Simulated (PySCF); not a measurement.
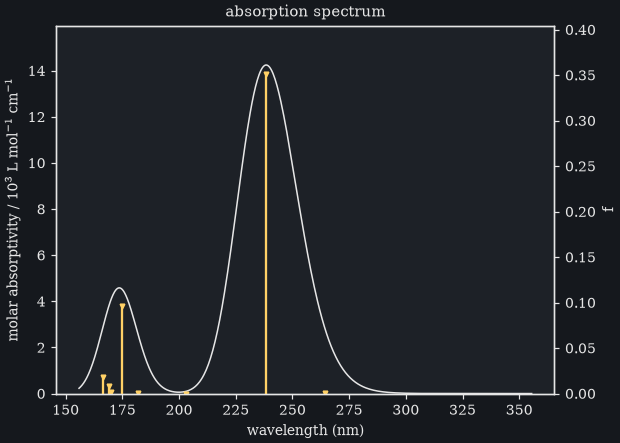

Vertical TDDFT excitations, PBE0/def2-SVPD, PySCF, at a GFN2-xTB geometry (no frequency check), gas phase. The lowest 8 singlet states are shown; each is broadened by a Gaussian of 1/e half-width 0.40 eV. Sticks give oscillator strengths (right axis).

Question: Whose absorption spectrum is this?
A. C₄H₈BCl, SMILES CC/C=C\BCl
B. C₄H₆BCl₃, SMILES C[C@H](Cl)/C=C/B(Cl)Cl
C. C₃H₄BBrO₃, SMILES OB1OC/C(=C/Br)O1

Answer: Option A. Its lowest singlet lies at 4.69 eV (f = 0.000) and the brightest of those computed is S2 at 5.20 eV (238 nm), f = 0.352, mainly HOMO → LUMO (97 %).

Caveats: the tight-binding geometry is rougher than a DFT one and adds to the error; one conformer of a flexible molecule; core orbitals are frozen in the response.

Timing: 3 timed runs behind this (TDDFT PBE0/def2-SVPD; inputs of 12 to 14 atoms) took 46 to 87 s of wall time each, on one thread of Arm Neoverse N1. The hosts were shared with other jobs.
